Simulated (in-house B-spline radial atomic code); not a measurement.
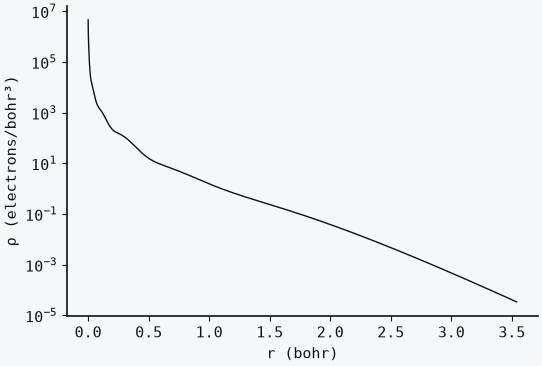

System: the neptunium ion Np⁹⁺, configuration [Xe] 4f14 5d10 5f1 6s2 6p3 (open shells shared over both j by 2j + 1). Method: Dirac-Coulomb relativistic LDA (MacDonald-Vosko exchange, VWN5), spherical fractional occupations, Fermi nucleus, basis-set limit; computed with an in-house B-spline radial code.

The plot shows the electron density ρ(r) on a logarithmic scale.

What does the plot show?

The density falls from 4.6×10⁶ electrons/bohr³ at the inner end (r = 0.00021 bohr) to 0.001 at r = 2.84 bohr, a common measure of the size of an atom or ion. The steps in the slope mark the shells; the radial density has its minima at 0.018, 0.073 and 0.21 bohr.

Run time: the run behind this took 2.5 s of wall time on one thread (processor not recorded).
